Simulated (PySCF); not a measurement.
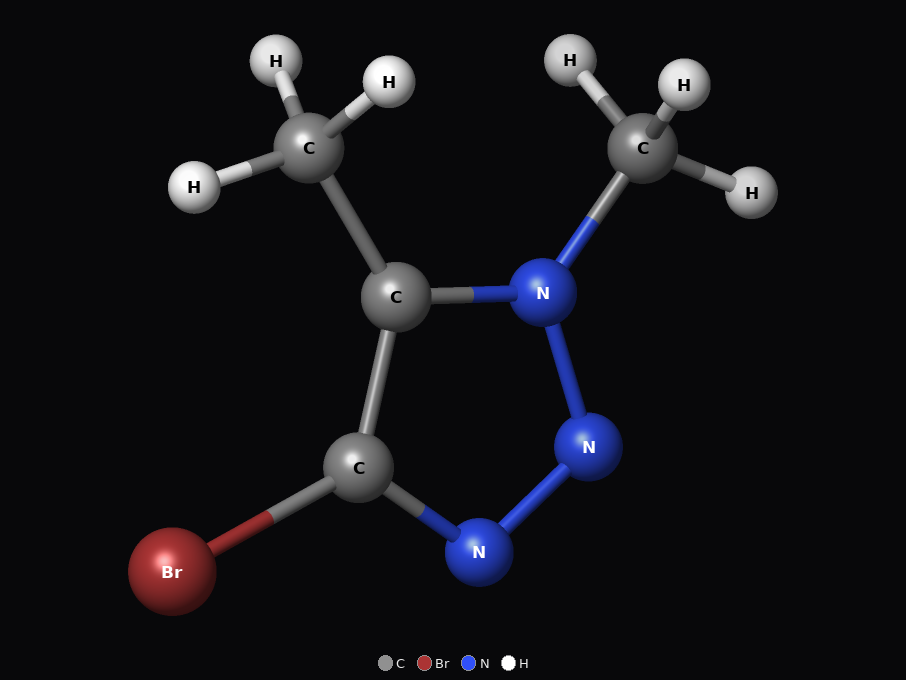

Computed geometry: GFN2-xTB optimisation. No frequency run is at hand to confirm it as a minimum. Properties computed with CAM-B3LYP/def2-SVPD, gas phase (PySCF 2.14.0). Excitations: vertical, linear response.

Give the HOMO energy (Kohn–Sham orbital) at this level.

Answer. −8.31 eV.

What is the lowest vertical singlet excitation?

Answer. 5.83 eV.

What is the dipole moment?

Answer. 5.61 D.

Estimate the HOMO–LUMO gap.

Answer. 9.15 eV.

The geometry is semi-empirical. Around Br such bond lengths and angles can be off by a tenth of an ångström or more and by several degrees, and values that hang on the shape move with them.

Time and hardware: the TDDFT CAM-B3LYP/def2-SVPD run behind this (14 atoms in its input) took 65 s on one thread (processor not recorded).
